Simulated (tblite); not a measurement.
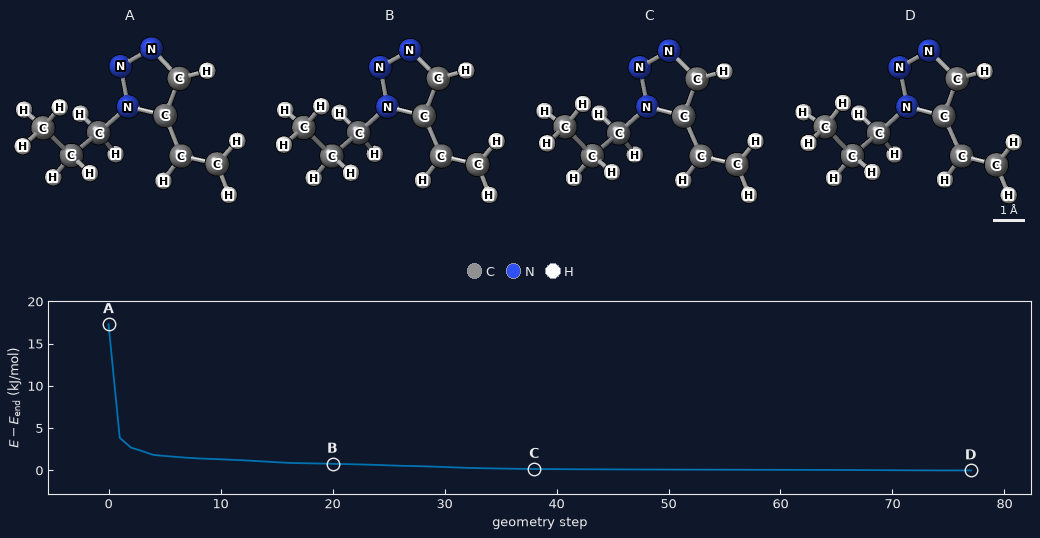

Frames of a relaxation of C$_{7}$H$_{11}$N$_{3}$, marked on the history of the run. The picture is a ball-and-stick view, seen face on.

Theory: GFN2-xTB geometry optimisation, gas phase (tblite 0.8.0). 

Describe the path.

Over 77 geometry steps the energy falls by 17.3 kJ/mol. The largest move after the best rigid fit is that of an H atom, 0.26 Å. By element the largest moves are H 0.26 Å, N 0.11 Å, C 0.08 Å. Among the contacts that change: N–N 1.326 → 1.282 Å, C–N 1.370 → 1.339 Å, N–N 1.351 → 1.326 Å, C–C 1.370 → 1.390 Å. Bond angles that change, for instance: C–C–H 120.4° → 116.2°, C–C–C 121.1° → 123.9°, C–C–N 122.1° → 124.7°. The run took 0.91 s on 1 thread of Arm Neoverse N1, with other jobs on the host. From step 0 to 20: an H atom moves most (0.09 Å), energy −16.5 kJ/mol. From step 20 to 38: an H atom moves most (0.14 Å), energy −0.61 kJ/mol. From step 38 to 77: an H atom moves most (0.13 Å), energy −0.17 kJ/mol.
